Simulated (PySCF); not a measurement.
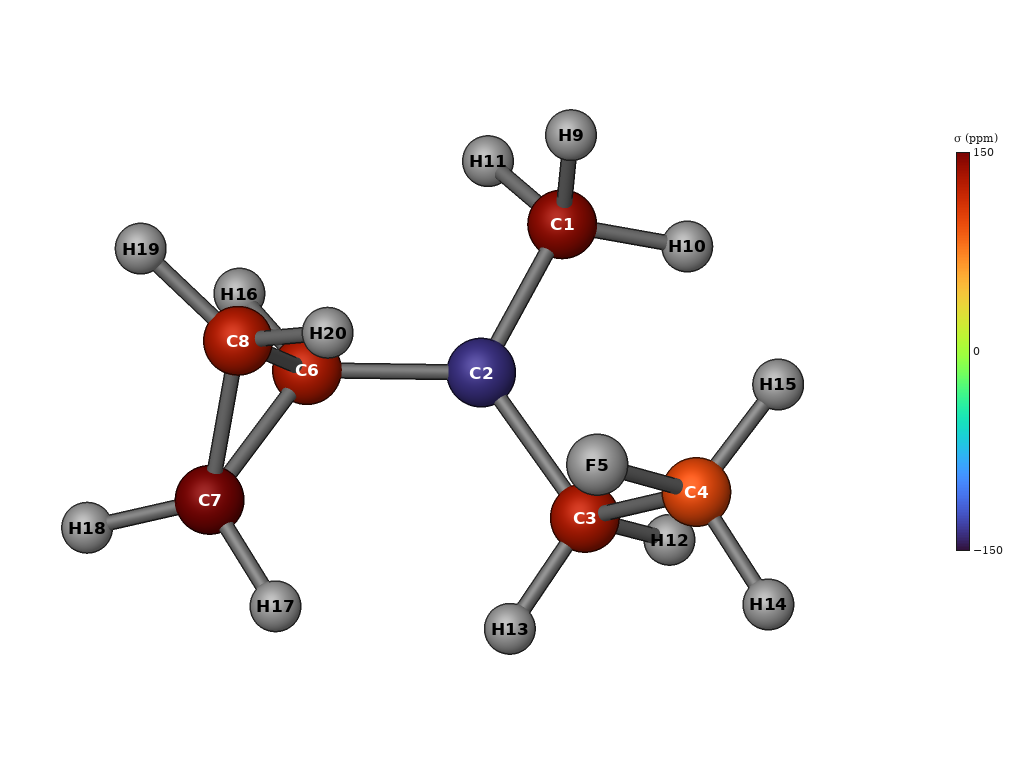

Atoms are coloured by their isotropic NMR shieldings (C only, the others grey). The species has charge +1 and is a spin singlet. Geometry: an image of a reaction path computed with GFN2-xTB, not a minimum. Level of theory: GIAO PBE0/pcSseg-1 NMR shielding, non-relativistic, gas phase (PySCF 2.14.0).

Which C atom is the most shielded (lowest chemical shift)?

C7 (149.3 ppm).

Which C atom is the least shielded (highest chemical shift)?

C2 (−136.5 ppm).

How wide is the range of C shifts?

285.8 ppm.

Give the isotropic NMR shieldings of the C atoms atom by atom.

| atom | σ (ppm) |
| --- | --- |
| C1 | 141.4 |
| C2 | −136.5 |
| C3 | 127.8 |
| C4 | 97.4 |
| C6 | 127.1 |
| C7 | 149.3 |
| C8 | 127.6 |

Cost: the PBE0/pcSseg-1 NMR shielding run behind this (20 atoms in its input) took 36 s of wall time on one thread of Intel Xeon Platinum 8259CL, with a peak memory of 0.92 GiB. The host was shared with other jobs, which can slow a run.
